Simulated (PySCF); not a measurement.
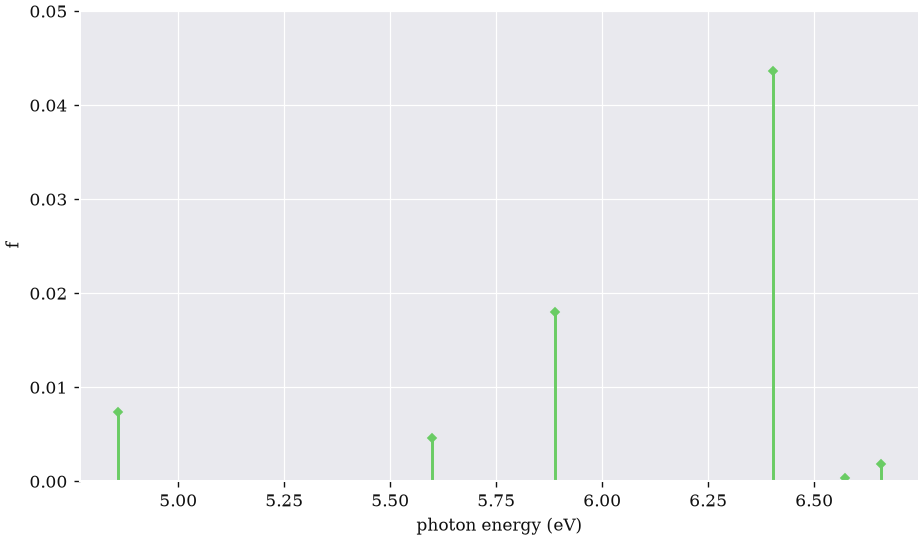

Computed absorption of CH₈OSeSi₂, SMILES CO[SiH2][Se][SiH3]. Vertical TDDFT excitations, PBE0/def2-SVPD, PySCF 2.14.0, at a GFN2-xTB geometry (no frequency check), gas phase. The lowest 6 singlet states are shown.

Question: Where is the lowest singlet, and is it bright?

Answer: S1 lies at 4.86 eV (255 nm) with f = 0.007, mainly HOMO → LUMO (98 %); it is weak.

Question: Which of the computed transitions is the brightest, and what character does the calculation give it?

Answer: S4 at 6.40 eV (194 nm), f = 0.044, mainly HOMO−1 → LUMO (91 %).

Question: List the transitions behind the spectrum.

Answer:
```tsv
state	E (eV)	λ (nm)	f	main character
S1	4.86	255	0.007	HOMO → LUMO (98 %)
S2	5.60	221	0.005	HOMO → LUMO+1 (96 %)
S3	5.89	211	0.018	HOMO → LUMO+2 (96 %)
S4	6.40	194	0.044	HOMO−1 → LUMO (91 %)
S5	6.57	189	0.000	HOMO → LUMO+3 (86 %)
S6	6.66	186	0.002	HOMO−2 → LUMO (91 %)
```

Note: the tight-binding geometry is rougher than a DFT one and adds to the error; spin-orbit coupling is left out, and with Se it can shift these levels and split any degenerate set; one conformer of a flexible molecule; core orbitals are frozen in the response.

The TDDFT PBE0/def2-SVPD run behind this (13 atoms in its input) took 20 s of wall time on one thread of Arm Neoverse V2, with a peak memory of 0.8 GiB. The host was shared with other jobs, which can slow a run.
